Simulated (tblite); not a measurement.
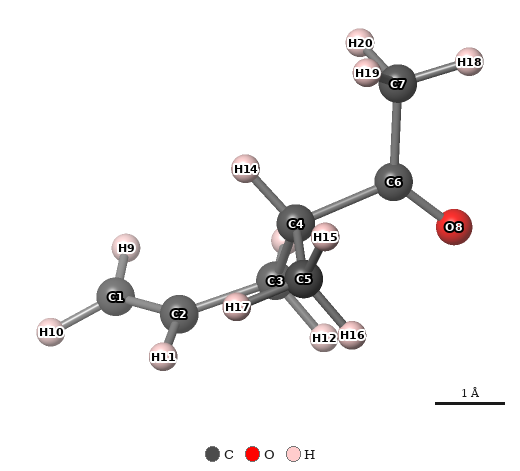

Fig. 1: The structure (ball-and-stick view, seen at a tilt; atoms are numbered from 1 in the order of the input). Bond lengths as drawn: C–C 1.33 to 1.57 Å, C–H 1.08 to 1.10 Å and C–O 1.18 Å.

## Frequency calculation, with input and output: C7H12O (charge +1)

- system: C7H12O, charge +1, multiplicity 2
- method: GFN2-xTB harmonic vibrations, gas phase (tblite 0.8.0)

It belongs to a series of runs on one base structure; here: electron removed.

### Input
```
{"job": {"kind": "ir", "xc": "GFN2-xTB", "basis": "xTB"}, "charge": 1, "multiplicity": 2}
C     -3.031613     0.849563     0.560496
C     -2.145941     0.038769    -0.020029
C     -0.860747     0.484229    -0.621747
C      0.301288    -0.246284     0.068492
C      0.408763    -1.719654    -0.279653
C      1.611705     0.395483    -0.501526
C      2.621646     0.647199     0.569025
O      1.729540     0.613117    -1.658427
H     -2.818682     1.885811     0.774802
H     -4.021005     0.508627     0.823338
H     -2.347938    -1.023248    -0.099737
H     -0.820062     0.245899    -1.689917
H     -0.762808     1.566763    -0.519668
H      0.255823    -0.105178     1.150914
H      1.302128    -2.172261     0.147599
H      0.418948    -1.871865    -1.356840
H     -0.441444    -2.254878     0.145258
H      3.569997     0.913409     0.104072
H      2.746144    -0.221325     1.211911
H      2.279110     1.476502     1.188601
```

The first line tells a small driver script what to run in tblite; the rest is the geometry in Å.

Run as:
```bash
OMP_NUM_THREADS=1 python <driver script> task.json out
```

### Output
```
mode    cm-1     km/mol
  1      46.2      1.42
  2      59.2      0.41
  3      77.8      0.66
  4     106.6      3.49
  5     167.4      1.88
  6     200.3      1.33
  7     244.3      0.94
  8     293.5      2.01
  9     306.8      7.26
 10     383.7      1.04
 11     457.1      2.39
 12     557.7     47.08
 13     569.0     10.60
 14     581.7     76.46
 15     747.5     20.74
 16     842.7      4.32
 17     890.5    156.40
 18     912.2     17.29
 19     917.6     29.05
 20     939.4     78.83
 21     949.5     27.89
 22     975.9     14.04
 23    1011.2     22.23
 24    1022.7      5.47
 25    1041.1    114.80
 26    1079.7     10.85
 27    1134.9      3.97
 28    1171.3     10.35
 29    1181.2      8.89
 30    1234.7     15.75
 31    1267.1      3.39
 32    1274.4      0.63
 33    1334.8     56.49
 34    1355.6     54.53
 35    1387.5     36.99
 36    1390.7     54.35
 37    1407.4      8.53
 38    1416.7     55.80
 39    1425.2      0.68
 40    1455.7     22.22
 41    1537.0     56.72
 42    1822.9    350.74
 43    2945.6      4.99
 44    2971.8      8.71
 45    2991.9     10.44
 46    2993.2      6.92
 47    3008.8     14.35
 48    3029.0     58.73
 49    3033.0      3.63
 50    3034.7     11.00
 51    3042.0      1.32
 52    3049.7      3.75
 53    3081.8     68.38
 54    3108.9      8.67
```

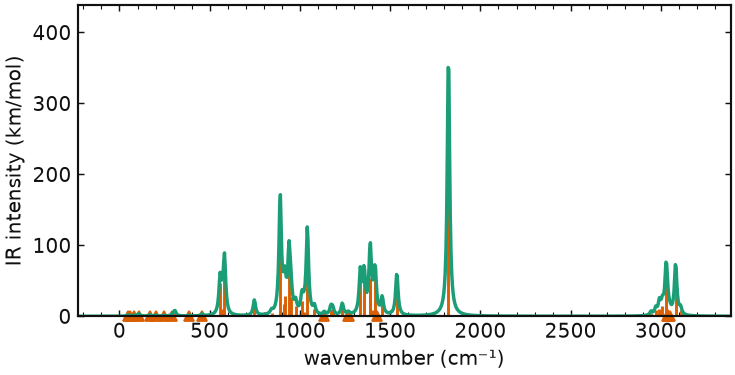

Fig. 2: Harmonic infrared spectrum, unscaled: sticks (degenerate modes added up, dark ones marked on the axis) with a Lorentzian envelope of 16 cm⁻¹ full width, scaled to the tallest stick. 54 modes from 46 to 3109 cm⁻¹, none imaginary. The strongest line is at 1823 cm⁻¹ (351 km/mol).

### Results in brief

- outcome: converged
- total energy: −670.6894 eV
- zero-point energy: 105.0290 kcal/mol
- hardware: 1 CPU thread, shared host
- wall time: 0.71 s
- peak memory: 0.18 GiB

Hardware used: one thread of Arm Neoverse V1. The machine was shared with other jobs.
